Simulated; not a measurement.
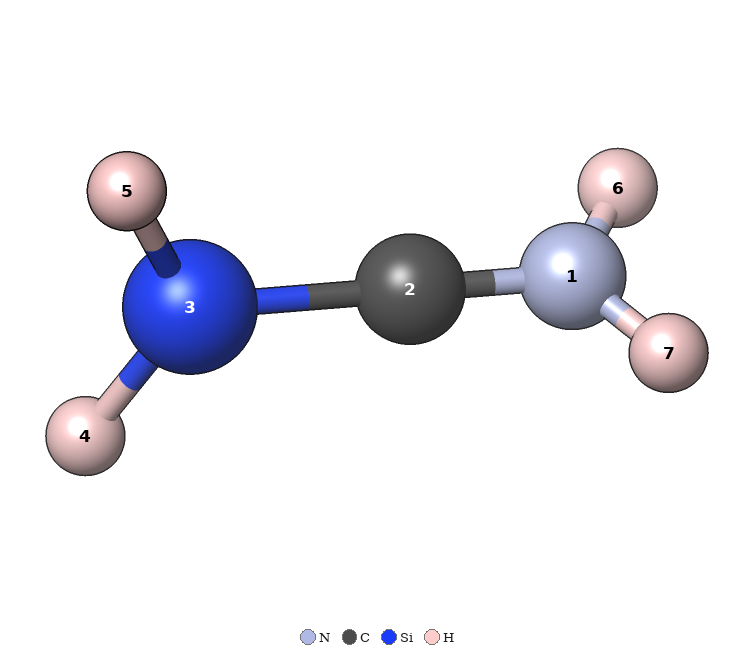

Numbered structure. Charge +1, singlet. Computed geometry: PBE0-D4/def2-TZVP optimisation. No frequency run is at hand to confirm it as a minimum.

Estimate the angles C2–N1–H6, H6–N1–H7, N1–C2–Si3, C2–Si3–H4, H4–Si3–H5.

| angle | degrees |
| --- | --- |
| C2–N1–H6 | 122.3 |
| H6–N1–H7 | 115.4 |
| N1–C2–Si3 | 180.0 |
| C2–Si3–H4 | 116.2 |
| H4–Si3–H5 | 127.6 |

Time and hardware: the PBE0-D4/def2-TZVP run behind this (7 atoms in its input) took 79 s (wall time) on 2 threads of Intel Xeon at 2.5 GHz. The host was shared, so the time is rough. The program was a development build.
